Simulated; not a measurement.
# Pd2S: the cost of one run

Computed with an electronic-structure code (DFT PBE, scalar-relativistic, plane waves, PAW, unless a step's input says otherwise).

2 further runs of the same task are left out: 1 for a known fault of the program, 1 set aside as unsound or not needed.

## Step 1: The starting structure

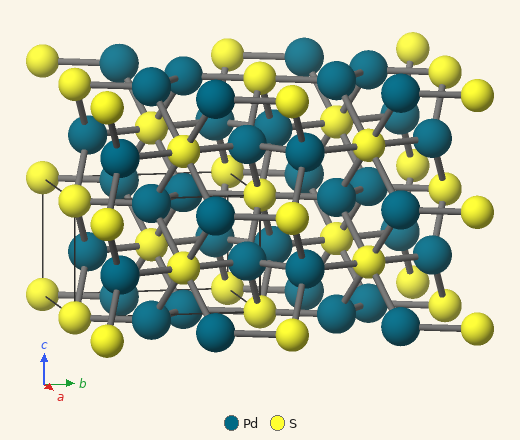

Start, viewed slightly off an axis; palladium blue, sulfur yellow. 2×2×2 cells are drawn. Atoms on the faces are drawn again on the opposite ones.

As a file:

```
Pd S
1.0
     4.59899    0.00000    0.00000
     0.00000    5.61303    0.00000
     0.00000    0.00000    3.50403
Pd S
4 2
Cartesian
  0.9216 2.1257 0.0000
  3.6774 3.4874 0.0000
  3.2211 0.6809 1.7520
  1.3779 4.9322 1.7520
  0.0000 0.0000 0.0000
  2.2995 2.8065 1.7520
```

(A quick probe on a coarse mesh, which set the mesh and smearing, is not shown.)

## Step 3: Coarse relaxation

The input, input.yaml:

```yaml
crystal:
  lattice:
    - [4.5989890843, 0.0, 0.0]
    - [0.0, 5.613030686, 0.0]
    - [0.0, 0.0, 3.5040311018]
  atoms:
    - { symbol: Pd, position: [0.2004, 0.3787, 0.0] }
    - { symbol: Pd, position: [0.7996, 0.6213, 0.0] }
    - { symbol: Pd, position: [0.7004, 0.1213, 0.5] }
    - { symbol: Pd, position: [0.2996, 0.8787, 0.5] }
    - { symbol: S, position: [0.0, 0.0, 0.0] }
    - { symbol: S, position: [0.5, 0.5, 0.5] }
basis:
  ecutwfc: 420
kpoints:
  mp_grid: { grid: [4, 4, 6] }
hamiltonian:
  xc: pbe
scf:
  occupations: { method: gaussian, width: 0.1 }
  lower_state_search: "off"
output:
  forces: true
  stress: true
  eigenvalues: true
relax:
  adjacent_minimum: "off"
  f_tol: 0.04
  max_steps: 70
  cell: { stress_tol: 0.4 }
```

The run is started by

```
> dft run input.yaml --threads 1 --pin off --max-ram 2560MiB --backend cpu --events-out ev --progress --plain --runs-dir out
```

What time and memory should one allow on 1 thread of Arm Neoverse V2, shared host?

About 2.1 min, with a peak of 0.42 GiB.
